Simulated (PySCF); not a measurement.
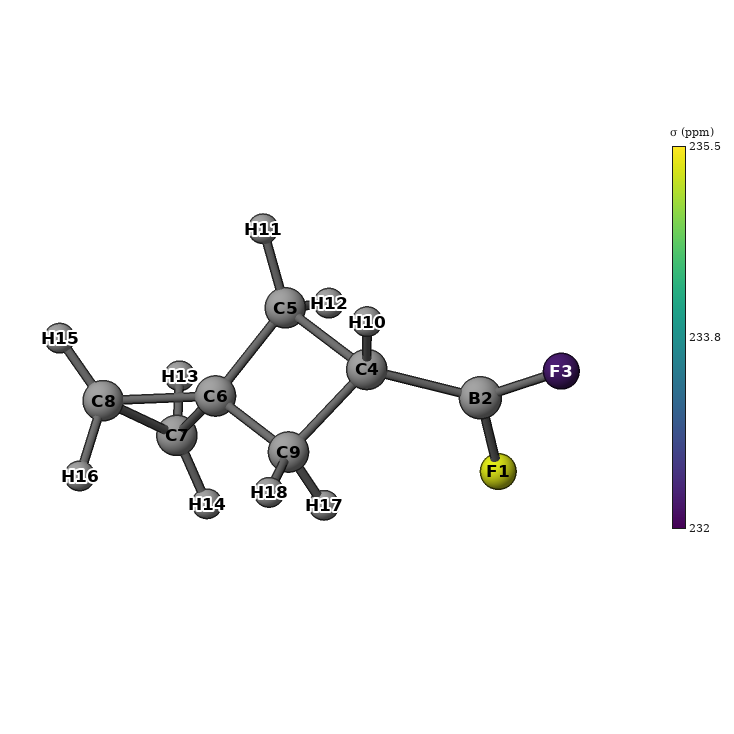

Atoms are coloured by their isotropic NMR shieldings (F only, the others grey). Geometry: a frame of a GFN2-xTB molecular-dynamics simulation, not a minimum. Method: GIAO PBE0/pcSseg-1 NMR shielding, non-relativistic, gas phase (PySCF 2.14.0).

List the isotropic NMR shieldings of the F atoms.

```tsv
atom	σ (ppm)
F1	235.3
F3	232.3
```

Run time: the PBE0/pcSseg-1 NMR shielding run behind this (18 atoms in its input) took 89 s of wall time on one thread (processor not recorded).
